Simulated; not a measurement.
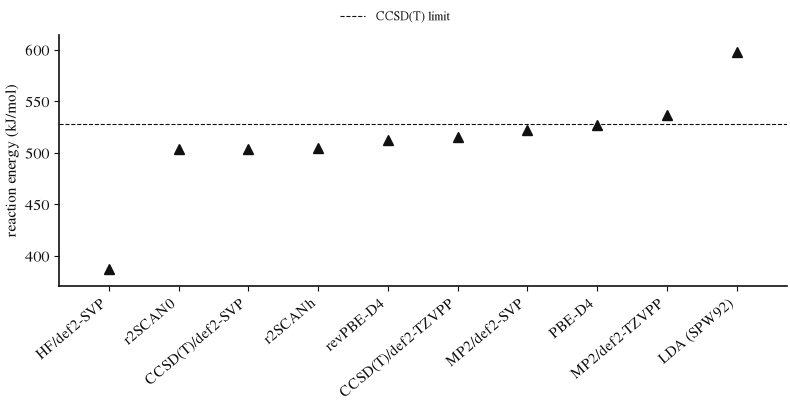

Electronic reaction energy of CH₆BFSi (FBC[SiH3]) → BSiH₄F (FB[SiH3]) + CH₂ ([CH2]) [triplet] (SMILES in brackets) at several levels (functionals in def2-TZVPP unless a basis is named), isolated molecules at PBE0-D4 triple-zeta geometries, minima by their frequencies, no zero-point or thermal terms. The line is frozen-core CCSD(T) at the basis limit (MP2 extrapolated from triple and quadruple zeta, plus CCSD(T) less MP2 in a smaller set). No dispersion term is added to r2SCAN0 and r2SCANh. The distance of HF/def2-SVP, CCSD(T)/def2-SVP, CCSD(T)/def2-TZVPP, MP2/def2-SVP and MP2/def2-TZVPP to the limit includes basis error. The limit lies 12.5 kJ/mol from CCSD(T)/def2-TZVPP, so the line itself is uncertain by a part of that.

Q: What range do the values span, the line included?

A: From 387.3 kJ/mol (HF/def2-SVP) to 597.8 kJ/mol (LDA (SPW92)).

Q: What do zero-point energy and temperature add?

A: Zero-point change −29.0 kJ/mol; at 298.15 K and 1 bar the CCSD(T) limit plus thermal terms gives an enthalpy of reaction of 505.9 and a free energy of 455.7 kJ/mol (harmonic PBE0-D4 modes, ideal gas).

Caveats: one conformer of each flexible molecule; other spin states of the triplet species weren't compared here.
